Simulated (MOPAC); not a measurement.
# A MOPAC job on CH4SeSi (SMILES C1[SiH2][Se]1)

Wanted: energy and one-electron properties of CH4SeSi.

Program for the calculation: MOPAC 23.2.5.

### 1 The system as given

The species is CH4SeSi (7 atoms), typed as a singlet with charge 0. SMILES: `C1[SiH2][Se]1`. Geometry: a GFN2-xTB relaxation, a rough one for these elements and not checked as a minimum.

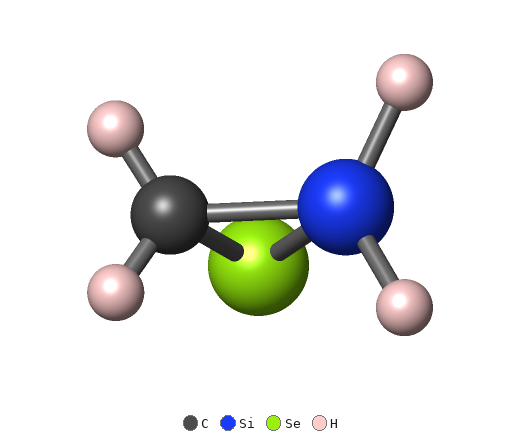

The structure, seen from a chosen angle (carbon dark grey, silicon blue, selenium green, hydrogen pink).

### 2 The job

Input file mol.mop:

```
AM1 PL 1SCF ITRY=99 MINDO3 BONDS ++
FIELD=(-0.2,0.5,0.05) DENSITY HCORE ENPART EPS=4.71 THREADS=1 AUX(PRECISION=6)
CH4SeSi, AM1
C1[SiH2][Se]1
C     -0.681420 1    -0.533270 1    -0.361380 1
Si     0.702830 1     0.371910 1     0.508860 1
Se    -0.342720 1     1.213010 1    -1.308320 1
H     -0.463670 1    -1.382580 1    -0.994000 1
H     -1.669510 1    -0.568630 1     0.075180 1
H      0.398620 1     1.010540 1     1.775910 1
H      2.055870 1    -0.110980 1     0.303740 1
```

On the command line:

```sh
mopac mol.mop
```

mol.out:

```text
MOPAC v23.2.5
AM1 CALCULATION RESULTS

 *  AM1        - The AM1 Hamiltonian to be used
 *  FIELD      - AN EXTERNAL ELECTRIC FIELD IS TO BE USED
 *  EPS=4.71   - USE COSMO IMPLICIT SOLVATION MODEL
 *  1SCF       - DO 1 SCF AND THEN STOP
 *  THREADS=1  - MULTI-THREADING NOT USED
 *  ITRY=      - DO A MAXIMUM OF    99 ITERATIONS FOR SCF
 *  AUX        - OUTPUT AUXILIARY INFORMATION
 *  ENPART     - ENERGY TO BE PARTITIONED INTO COMPONENTS
 *  HCORE      - PRINT DETAILS OF SUBROUTINE HCORE
 *  DENSITY    - FINAL DENSITY MATRIX TO BE PRINTED
 *  BONDS      - FINAL BOND-ORDER MATRIX TO BE PRINTED
 *  PL         - MONITOR CONVERGENCE IN DENSITY MATRIX

          UNRECOGNIZED KEY-WORDS: (MINDO3)

          IF THESE ARE DEBUG KEYWORDS, ADD THE KEYWORD "DEBUG".
 *
 *  Errors detected in keywords.  Job stopped here to avoid wasting time.
 *

 *                                                                            *
 *     Error and normal termination messages reported in this calculation     *
 *                                                                            *
 * UNRECOGNIZED KEY-WORDS: (MINDO3)                                           *
 * IF THESE ARE DEBUG KEYWORDS, ADD THE KEYWORD "DEBUG".                      *
 * JOB ENDED NORMALLY                                                         *
 *                                                                            *

 TOTAL JOB TIME:             0.00 SECONDS

 == MOPAC DONE ==
```

Wall time 0.02 s (1 thread of Arm Neoverse N1, shared host).

### 3 Reading the log

The program refused the input.

The log says `UNRECOGNIZED KEY-WORDS:`. What is wrong: the input text is malformed or holds a word that the program doesn't know.
